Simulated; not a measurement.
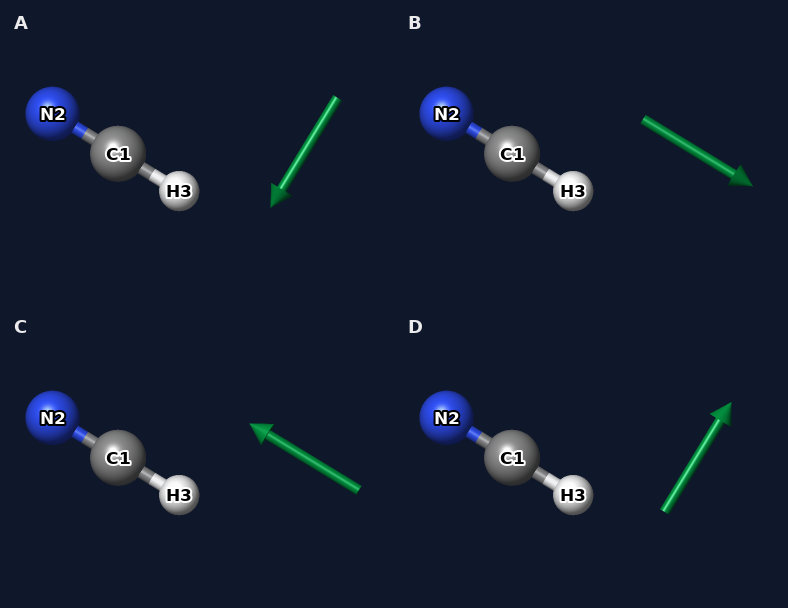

The same molecule four times, each with an arrow. Computed geometry: PBE0-D4/def2-TZVP optimisation. No frequency run is at hand to confirm it as a minimum. Properties computed with RKS PBE0-D4/def2-TZVP.

> Which arrow points along the dipole moment, from the negative to the positive end?

B. The dipole moment is 3.03 D; it points from the side of N2 to the side of H3 (the outermost atoms at the two ends).

Timing: the PBE0-D4/def2-TZVP relaxation behind this (3 atoms in its input) took 0.4 s of wall time on 4 threads of AMD EPYC 9R45. The host was shared, and the program was a development build.
